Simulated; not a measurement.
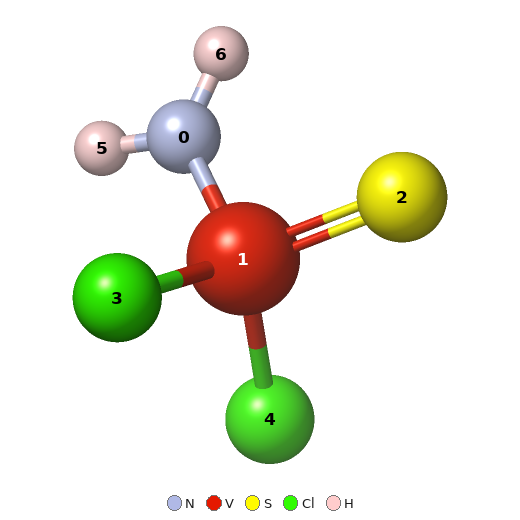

Starting geometry of the run. Atoms are numbered from 0, in the order of the input.

The calculation was set up as follows.

```yaml
crystal:
  periodic: [false, false, false]
  atoms:
    - {symbol: N, position_ang: [-0.436659, 0.652306, 0.813198]}
    - {symbol: V, position_ang: [0.292284, -0.390631, -0.446420]}
    - {symbol: S, position_ang: [2.014985, -1.008253, 0.314868]}
    - {symbol: Cl, position_ang: [-1.011114, -2.048744, -0.848313]}
    - {symbol: Cl, position_ang: [0.606638, 0.755964, -2.234172]}
    - {symbol: H, position_ang: [-1.336987, 1.082966, 0.633928]}
    - {symbol: H, position_ang: [-0.067845, 0.888491, 1.721212]}
basis:
  gaussian: {orbitals: "6-31G*"}
hamiltonian: {xc: {name: revPBE}}
md: {timestep: 0.5 fs, n_steps: 50, ensemble: nve, temperature: 500, initial_velocities: maxwell_boltzmann, seed: 461}
```

It was started with:

```sh
dft run in.yaml --threads 4 --pin off --events-out ev --progress --plain --max-ram 10444MiB
```

Result (its end):

```
mean field -63083.11026559 eV, -2318.2615429927 hartree, gradient 1.5e-5 eV, S^2 0.000000; 1 other end points of the search recorded, 0 dependent functions left out
the calculation of the forces begins
reference -63083.11034909 eV, -2318.2615460612 hartree; 41, 41 occupied and 71, 71 virtual orbitals, 1362 factors
md step    50: t =    25.00 fs  T =   216.4 K  F+E_penalty+E_count = -63083.11026559 eV  E_kin = 0.139871 eV  conserved = -63082.97039497 eV  (23 SCF iters)
Total energy: -63083.11034909 eV, -2318.2615460612 hartree
Atom 0 at    -0.598381     0.830886     0.765394 Å, force    -0.144047    -0.576414    -0.841469 eV/Å
Atom 1 at     0.259837    -0.374019    -0.388689 Å, force     0.236782     0.217837     0.119644 eV/Å
Atom 2 at     2.083995    -1.109280     0.230193 Å, force    -0.792076     0.648195     0.109899 eV/Å
Atom 3 at    -0.986551    -2.109059    -0.836211 Å, force    -0.055777     0.220258     0.038452 eV/Å
Atom 4 at     0.641683     0.796205    -2.222253 Å, force    -0.137790    -0.228385     0.197488 eV/Å
Atom 5 at    -1.590196     1.069223     0.509613 Å, force     0.879712    -0.137543     0.243989 eV/Å
Atom 6 at    -0.218812     1.500398     1.440551 Å, force     0.013197    -0.143948     0.131996 eV/Å
Dipole moment:    -0.370443     0.480049     0.453215 e Å
```

The run converged.

Cost: the run behind this (7 atoms in its input) needed 42 s on 4 threads of Intel Xeon 6975P-C. The host was shared, and the program was a development build.
